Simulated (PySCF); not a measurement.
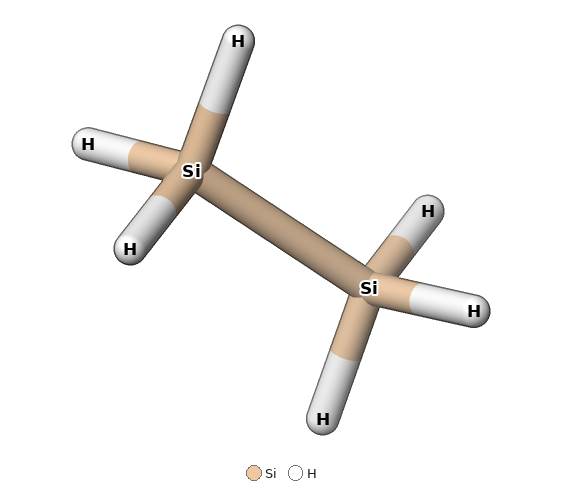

The computed structure is the end point of a PBE0-D4/def2-TZVP optimisation. No frequency run is at hand to confirm it as a minimum. Level of theory: RHF-CCSD(T), frozen core/def2-TZVPP, density fitting (PySCF 2.14.0).

What does the calculation give?

The species is Si₂H₆.
- T1 diagnostic: 0.013

Run time: a run of the CCSD(T)/def2-TZVPP calculation behind this (8 atoms in its input) took 81 s on 4 threads of Arm Neoverse V2. The host was shared with other jobs, which can slow a run.
